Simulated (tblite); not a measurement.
## C₇H₂₂Si₃: geometry relaxation

C₇H₂₂Si₃, computed with GFN2-xTB geometry optimisation, gas phase (tblite 0.8.0).

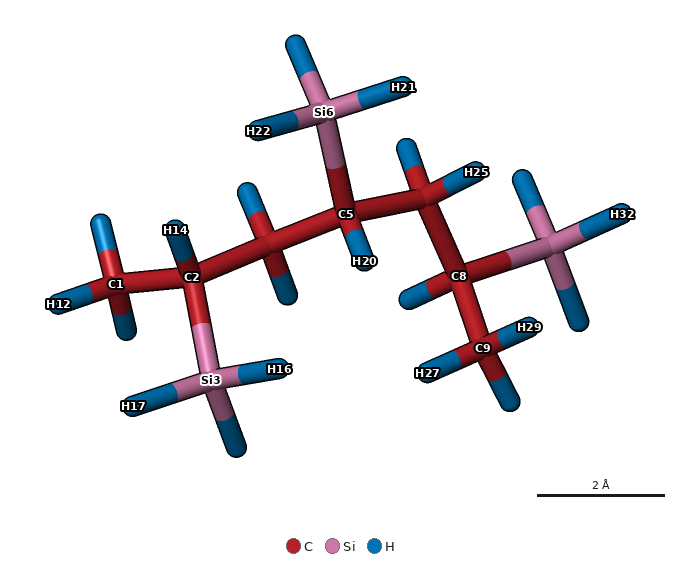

Fig. 1: The input geometry (stick view, seen at a tilt; atoms are numbered from 1 in the order of the input). Bond lengths as drawn: C–C 1.53 to 1.56 Å, C–H 1.09 to 1.11 Å, C–Si 1.91 to 1.96 Å and H–Si 1.48 to 1.49 Å.

Results in brief:

| quantity | value |
| --- | --- |
| outcome | converged |
| total energy | −854.2273 eV |
| hardware | 1 CPU thread, shared host |
| wall time | 2.7 s |
| peak memory | 0.24 GiB |

Input file:
```
{"job": {"xc": "GFN2-xTB", "basis": "xTB", "kind": "relax"}, "charge": 0, "multiplicity": 1}
C     -3.032000    -0.887500     1.650900
C     -2.357000    -0.103200     0.502900
Si    -2.490200     1.778500     0.784600
C     -0.896600    -0.624200     0.351900
C     -0.128700    -0.212700    -0.917900
Si    -0.888900    -0.966900    -2.556700
C      1.384700    -0.582500    -0.835000
C      2.203100     0.100300     0.306600
C      2.126000     1.624000     0.230300
Si     4.021500    -0.523200     0.335700
H     -2.542100    -0.721300     2.610900
H     -4.092600    -0.587600     1.765800
H     -3.034700    -1.959700     1.457400
H     -2.913800    -0.326900    -0.401500
H     -1.732200     2.179300     1.991800
H     -1.958800     2.500000    -0.388000
H     -3.925600     2.152400     0.964800
H     -0.338500    -0.309100     1.244600
H     -0.909200    -1.726900     0.410800
H     -0.198500     0.872100    -1.066100
H     -0.053800    -0.545200    -3.706300
H     -2.269400    -0.459900    -2.735700
H     -0.884800    -2.438900    -2.428900
H      1.460900    -1.684100    -0.723300
H      1.869400    -0.340000    -1.786000
H      1.787900    -0.220600     1.278400
H      1.100600     1.985900     0.390900
H      2.743400     2.097100     1.003700
H      2.461800     1.999200    -0.746300
H      4.041100    -1.998600     0.488100
H      4.743900     0.102300     1.475700
H      4.688000    -0.140700    -0.939000
```

The first line tells a small driver script what to run in tblite; the rest is the geometry in Å.

Launched with:
```bash
OMP_NUM_THREADS=1 python <driver script> task.json out
```

What the program printed:
```
step      E/eV     max force
  0    -854.04427    0.803
  1    -854.09379    0.407
  2    -854.12406    0.285
  3    -854.14284    0.378
  4    -854.15791    0.273
  5    -854.16630    0.182
  6    -854.17282    0.161
  7    -854.17867    0.150
  8    -854.18351    0.133
  9    -854.18732    0.114
 10    -854.19091    0.101
 11    -854.19441    0.131
 12    -854.19737    0.139
 13    -854.19956    0.102
 14    -854.20131    0.088
 15    -854.20297    0.094
 16    -854.20432    0.063
 17    -854.20509    0.047
 18    -854.20550    0.045
 19    -854.20588    0.041
 20    -854.20636    0.050
 21    -854.20694    0.051
 22    -854.20750    0.041
 23    -854.20796    0.037
 24    -854.20796    0.037
 25    -854.20815    0.030
 26    -854.20853    0.025
 27    -854.20864    0.023
 28    -854.20886    0.026
 29    -854.20902    0.028
 30    -854.20929    0.036
 31    -854.20956    0.043
 32    -854.20986    0.033
 33    -854.21015    0.034
 34    -854.21046    0.035
 35    -854.21078    0.033
 36    -854.21108    0.033
 37    -854.21136    0.032
 38    -854.21166    0.027
 39    -854.21197    0.033
 40    -854.21224    0.031
 41    -854.21247    0.029
 42    -854.21267    0.032
 43    -854.21288    0.024
 44    -854.21311    0.031
 45    -854.21334    0.031
 46    -854.21360    0.033
 47    -854.21390    0.033
 48    -854.21419    0.043
 49    -854.21442    0.033
 50    -854.21458    0.021
 51    -854.21470    0.019
 52    -854.21484    0.029
 53    -854.21498    0.035
 54    -854.21514    0.032
 55    -854.21530    0.030
 56    -854.21546    0.024
 57    -854.21561    0.025
 58    -854.21578    0.026
 59    -854.21597    0.031
 60    -854.21617    0.028
 61    -854.21639    0.032
 62    -854.21664    0.037
 63    -854.21696    0.044
 64    -854.21733    0.054
 65    -854.21773    0.045
 66    -854.21813    0.050
 67    -854.21854    0.053
 68    -854.21902    0.041
 69    -854.21948    0.043
 70    -854.21983    0.032
 71    -854.22007    0.033
 72    -854.22026    0.032
 73    -854.22046    0.029
 74    -854.22064    0.026
 75    -854.22080    0.028
 76    -854.22096    0.026
 77    -854.22109    0.038
 78    -854.22127    0.031
 79    -854.22146    0.019
 80    -854.22156    0.020
 81    -854.22170    0.023
 82    -854.22184    0.027
 83    -854.22196    0.022
 84    -854.22205    0.019
 85    -854.22212    0.021
 86    -854.22219    0.016
 87    -854.22225    0.020
 88    -854.22233    0.018
 89    -854.22241    0.027
 90    -854.22250    0.027
 91    -854.22258    0.016
 92    -854.22265    0.014
 93    -854.22271    0.019
 94    -854.22278    0.028
 95    -854.22285    0.026
 96    -854.22292    0.015
 97    -854.22297    0.014
 98    -854.22302    0.016
 99    -854.22306    0.019
100    -854.22311    0.014
101    -854.22315    0.012
102    -854.22319    0.016
103    -854.22324    0.018
104    -854.22330    0.018
105    -854.22335    0.016
106    -854.22340    0.014
107    -854.22346    0.016
108    -854.22352    0.020
109    -854.22358    0.018
110    -854.22365    0.020
111    -854.22372    0.017
112    -854.22381    0.024
113    -854.22391    0.026
114    -854.22402    0.027
115    -854.22412    0.028
116    -854.22423    0.022
117    -854.22433    0.027
118    -854.22444    0.030
119    -854.22456    0.027
120    -854.22465    0.020
121    -854.22473    0.021
122    -854.22479    0.020
123    -854.22487    0.023
124    -854.22497    0.025
125    -854.22508    0.018
126    -854.22514    0.014
127    -854.22520    0.016
128    -854.22526    0.017
129    -854.22534    0.018
130    -854.22542    0.018
131    -854.22550    0.018
132    -854.22557    0.022
133    -854.22563    0.018
134    -854.22569    0.014
135    -854.22573    0.013
136    -854.22578    0.020
137    -854.22586    0.030
138    -854.22597    0.030
139    -854.22606    0.018
140    -854.22611    0.014
141    -854.22616    0.015
142    -854.22621    0.018
143    -854.22627    0.018
144    -854.22633    0.015
145    -854.22637    0.012
146    -854.22641    0.011
147    -854.22646    0.013
148    -854.22651    0.013
149    -854.22655    0.014
150    -854.22659    0.013
151    -854.22663    0.013
152    -854.22668    0.016
153    -854.22673    0.017
154    -854.22677    0.013
155    -854.22680    0.009
156    -854.22682    0.009
157    -854.22684    0.010
158    -854.22687    0.011
159    -854.22688    0.010
160    -854.22690    0.011
161    -854.22693    0.011
162    -854.22695    0.008
163    -854.22696    0.009
164    -854.22698    0.009
165    -854.22700    0.010
166    -854.22701    0.009
167    -854.22702    0.005
168    -854.22703    0.006
169    -854.22704    0.005
170    -854.22705    0.007
171    -854.22706    0.006
172    -854.22707    0.006
173    -854.22708    0.006
174    -854.22709    0.008
175    -854.22710    0.008
176    -854.22711    0.007
177    -854.22712    0.006
178    -854.22713    0.007
179    -854.22714    0.008
180    -854.22715    0.005
181    -854.22716    0.007
182    -854.22717    0.007
183    -854.22718    0.007
184    -854.22719    0.007
185    -854.22720    0.005
186    -854.22720    0.006
187    -854.22721    0.006
188    -854.22722    0.005
189    -854.22723    0.005
190    -854.22724    0.005
191    -854.22724    0.005
192    -854.22725    0.005
193    -854.22725    0.005
194    -854.22726    0.005
195    -854.22726    0.004
196    -854.22727    0.004
197    -854.22727    0.003
```

Trajectory as extended XYZ (Å, eV, eV/Å), 3 of the 12 frames kept, from step=0 to step=197:
```
32
Properties=species:S:1:pos:R:3:forces:R:3 step=0 energy=-854.04427
C    -3.0320   -0.8875    1.6509   -0.5280   0.3290  -0.1050
C    -2.3570   -0.1032    0.5029    0.5200  -0.3890   0.4720
Si   -2.4902    1.7785    0.7846   -0.1200   0.2420   0.1120
C    -0.8966   -0.6242    0.3519   -0.1470  -0.0540   0.0890
C    -0.1287   -0.2127   -0.9179    0.0660  -0.1950  -0.5310
Si   -0.8889   -0.9669   -2.5567    0.1970   0.1640   0.5550
C     1.3847   -0.5825   -0.8350   -0.1660  -0.1470   0.4780
C     2.2031    0.1003    0.3066   -0.1790  -0.4040  -0.1590
C     2.1260    1.6240    0.2303   -0.1440   0.3230   0.0130
Si    4.0215   -0.5232    0.3357    0.1360   0.0640  -0.2050
H    -2.5421   -0.7213    2.6109    0.0590   0.0590  -0.1460
H    -4.0926   -0.5876    1.7658    0.5480  -0.0450  -0.0910
H    -3.0347   -1.9597    1.4574    0.1160   0.0130  -0.0770
H    -2.9138   -0.3269   -0.4015   -0.0280  -0.1890  -0.2720
H    -1.7322    2.1793    1.9918   -0.1290  -0.0920  -0.2160
H    -1.9588    2.5000   -0.3880   -0.0830  -0.0660   0.1610
H    -3.9256    2.1524    0.9648    0.4670  -0.1420  -0.0570
H    -0.3385   -0.3091    1.2446   -0.0830   0.1340  -0.1590
H    -0.9092   -1.7269    0.4108   -0.0790   0.2150  -0.1710
H    -0.1985    0.8721   -1.0661    0.0150  -0.0420   0.2720
H    -0.0538   -0.5452   -3.7063   -0.1990  -0.1010   0.2490
H    -2.2694   -0.4599   -2.7357    0.2960  -0.1340  -0.0300
H    -0.8848   -2.4389   -2.4289   -0.0340   0.2280  -0.0780
H     1.4609   -1.6841   -0.7233   -0.0080   0.4840   0.0700
H     1.8694   -0.3400   -1.7860   -0.1300   0.0900   0.0610
H     1.7879   -0.2206    1.2784   -0.0960   0.1590  -0.2600
H     1.1006    1.9859    0.3909    0.2150  -0.1540  -0.0770
H     2.7434    2.0971    1.0037   -0.0520  -0.2020  -0.1860
H     2.4618    1.9992   -0.7463   -0.0560  -0.2030   0.2660
H     4.0411   -1.9986    0.4881   -0.0130   0.3370  -0.0330
H     4.7439    0.1023    1.4757   -0.2090  -0.1630  -0.2950
H     4.6880   -0.1407   -0.9390   -0.1520  -0.1180   0.3490
32
Properties=species:S:1:pos:R:3:forces:R:3 step=107 energy=-854.22346
C    -3.0240   -0.8979    1.6514   -0.0050  -0.0060   0.0120
C    -2.3292   -0.2106    0.4757   -0.0090  -0.0080   0.0080
Si   -2.4342    1.6877    0.6484   -0.0060   0.0130   0.0040
C    -0.8857   -0.7045    0.3768    0.0020  -0.0010   0.0020
C    -0.1314   -0.1896   -0.8496    0.0070   0.0000  -0.0010
Si   -0.8916   -0.8300   -2.4807    0.0000   0.0020   0.0050
C     1.3579   -0.5581   -0.7785    0.0050   0.0010   0.0040
C     2.1601    0.1189    0.3406    0.0040   0.0010   0.0020
C     2.1260    1.6419    0.2258    0.0010   0.0060  -0.0020
Si    3.9612   -0.5151    0.3315    0.0080  -0.0050  -0.0050
H    -2.5369   -0.6451    2.5918    0.0110   0.0110  -0.0030
H    -4.0670   -0.5955    1.7191    0.0000  -0.0050  -0.0030
H    -2.9914   -1.9819    1.5383   -0.0030   0.0010  -0.0010
H    -2.8552   -0.5141   -0.4362    0.0000   0.0000  -0.0100
H    -1.4189    2.1415    1.6050   -0.0090   0.0010  -0.0020
H    -2.2244    2.3530   -0.6396   -0.0080   0.0020   0.0000
H    -3.7598    2.0517    1.1542    0.0050  -0.0020  -0.0070
H    -0.3640   -0.3976    1.2882    0.0040  -0.0030   0.0050
H    -0.8776   -1.8007    0.3615   -0.0010  -0.0010  -0.0060
H    -0.2018    0.9025   -0.8566   -0.0140  -0.0030  -0.0010
H     0.0634   -0.6129   -3.5703    0.0010  -0.0010  -0.0030
H    -2.1282   -0.1169   -2.8102    0.0020   0.0020   0.0030
H    -1.1719   -2.2630   -2.3623    0.0010  -0.0050  -0.0020
H     1.4420   -1.6428   -0.6612   -0.0040   0.0000  -0.0100
H     1.8288   -0.2995   -1.7314   -0.0010   0.0010   0.0030
H     1.7133   -0.1519    1.3033    0.0000  -0.0030   0.0010
H     1.1229    2.0350    0.3861    0.0010   0.0040   0.0030
H     2.7803    2.0965    0.9676    0.0040  -0.0010  -0.0010
H     2.4611    1.9557   -0.7614    0.0090   0.0060  -0.0010
H     3.9672   -1.9726    0.4732   -0.0010  -0.0010   0.0040
H     4.6912    0.0926    1.4467   -0.0030  -0.0040  -0.0040
H     4.6027   -0.1449   -0.9322    0.0010   0.0000   0.0050
32
Properties=species:S:1:pos:R:3:forces:R:3 step=197 energy=-854.22727
C    -2.9789   -0.9172    1.7000    0.0010   0.0010   0.0000
C    -2.3360   -0.2515    0.4827    0.0010   0.0010  -0.0010
Si   -2.5564    1.6433    0.5601    0.0000   0.0030   0.0010
C    -0.8673   -0.6680    0.3943    0.0020   0.0000   0.0000
C    -0.1304   -0.1326   -0.8340    0.0000  -0.0010  -0.0010
Si   -0.9112   -0.7501   -2.4644   -0.0010   0.0000  -0.0010
C     1.3585   -0.5098   -0.7936   -0.0010  -0.0010   0.0010
C     2.1819    0.1218    0.3361    0.0010  -0.0010   0.0000
C     2.2195    1.6451    0.2283   -0.0010   0.0010   0.0000
Si    3.9502   -0.5990    0.3431    0.0020  -0.0020   0.0000
H    -2.5073   -0.5754    2.6202    0.0020   0.0000   0.0000
H    -4.0403   -0.6850    1.7567   -0.0010  -0.0010   0.0000
H    -2.8709   -2.0009    1.6495   -0.0010   0.0000   0.0000
H    -2.8497   -0.6310   -0.4080   -0.0020  -0.0010  -0.0010
H    -1.5749    2.2066    1.4928    0.0000   0.0000   0.0010
H    -2.3876    2.2563   -0.7592   -0.0020  -0.0010   0.0010
H    -3.9037    1.9463    1.0483   -0.0010   0.0000  -0.0010
H    -0.3675   -0.3233    1.3047    0.0010   0.0010   0.0020
H    -0.8030   -1.7626    0.3916    0.0000  -0.0010  -0.0010
H    -0.2014    0.9599   -0.8207   -0.0010  -0.0010   0.0010
H     0.0293   -0.5173   -3.5637    0.0010  -0.0010   0.0010
H    -2.1526   -0.0338   -2.7665    0.0010  -0.0010  -0.0010
H    -1.1852   -2.1861   -2.3634    0.0010   0.0010  -0.0020
H     1.4337   -1.5988   -0.7163    0.0000  -0.0010  -0.0010
H     1.8195   -0.2224   -1.7430    0.0000  -0.0010   0.0020
H     1.7138   -0.1331    1.2930    0.0000   0.0000   0.0010
H     1.2283    2.0807    0.3472   -0.0020   0.0010   0.0020
H     2.8609    2.0671    1.0000    0.0020   0.0010   0.0000
H     2.6105    1.9487   -0.7415    0.0000   0.0010  -0.0010
H     3.8814   -2.0530    0.5049   -0.0010   0.0010   0.0000
H     4.7033   -0.0157    1.4558    0.0000  -0.0010  -0.0020
H     4.6182   -0.2776   -0.9200   -0.0010   0.0000   0.0010
```

Hardware used: one thread of Arm Neoverse V2. The machine was shared with other jobs.
